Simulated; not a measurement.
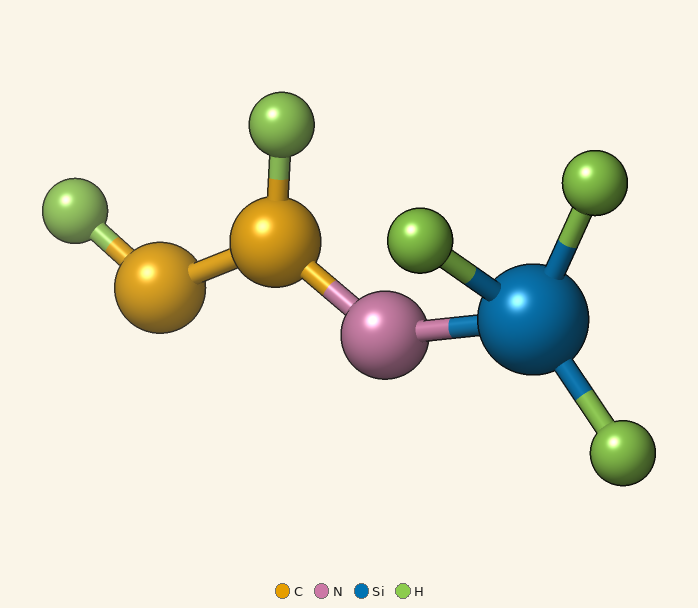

Starting geometry of the run.

The calculation was set up as follows.

```yaml
crystal:
  periodic: [false, false, false]
  atoms:
    - {symbol: C, position_ang: [-0.942379, 1.357874, -0.996847]}
    - {symbol: C, position_ang: [0.031133, 0.628249, -0.441465]}
    - {symbol: N, position_ang: [-0.221529, -0.475850, 0.324033]}
    - {symbol: Si, position_ang: [0.656609, -1.542765, 1.114667]}
    - {symbol: H, position_ang: [-0.708029, 2.227327, -1.597957]}
    - {symbol: H, position_ang: [1.175360, -0.252588, 1.402316]}
    - {symbol: H, position_ang: [1.068627, 0.931575, -0.609692]}
    - {symbol: H, position_ang: [2.141199, -1.598042, 1.221345]}
    - {symbol: H, position_ang: [-0.043189, -2.618134, 1.839315]}
basis:
  gaussian: {orbitals: def2-SVP}
hamiltonian: {xc: pbe, dispersion: d4}
relax: {f_tol: 0.03, max_steps: 250}
```

Command:

```sh
dft run in.yaml --threads 2 --pin off --events-out ev --progress --plain --max-ram 4352MiB
```

What the program printed (its end):

```
mean field -11508.08008496 eV, -422.9141426655 hartree, gradient 2.6e-5 eV, S^2 0.000000; 1 other end points of the search recorded, 0 dependent functions left out
the calculation of the forces begins
reference -11508.08012079 eV, -422.9141439821 hartree; 19, 19 occupied and 66, 66 virtual orbitals, 974 factors
Total energy: -11508.23607293 eV, -422.9198751176 hartree
Atom 0 at    -0.213102     1.493305    -1.179480 Å, force     0.004675     0.003674    -0.006969 eV/Å
Atom 1 at    -0.157169     0.617424    -0.184090 Å, force     0.002632     0.002345    -0.004389 eV/Å
Atom 2 at    -0.162712    -0.164564     0.758964 Å, force    -0.005696     0.008936    -0.001476 eV/Å
Atom 3 at     0.845492    -1.475088     1.366611 Å, force     0.004034    -0.004591     0.003612 eV/Å
Atom 4 at    -0.734613     1.238875    -2.113985 Å, force     0.011423     0.009366     0.020595 eV/Å
Atom 5 at     1.283395    -1.085901     2.747631 Å, force    -0.003348    -0.003322    -0.007881 eV/Å
Atom 6 at     0.264448     2.479172    -1.078304 Å, force    -0.015220    -0.023423    -0.004915 eV/Å
Atom 7 at     2.051385    -1.746895     0.503465 Å, force    -0.001776     0.000900     0.001529 eV/Å
Atom 8 at    -0.019321    -2.698682     1.434902 Å, force     0.003278     0.006114    -0.000106 eV/Å
Dipole moment:     0.152130    -0.088341    -0.039940 e Å
```

The run behind this (9 atoms in its input) took 38 s of wall time on 2 threads of Arm Neoverse V1. The host was shared with other jobs. The program was a development build.
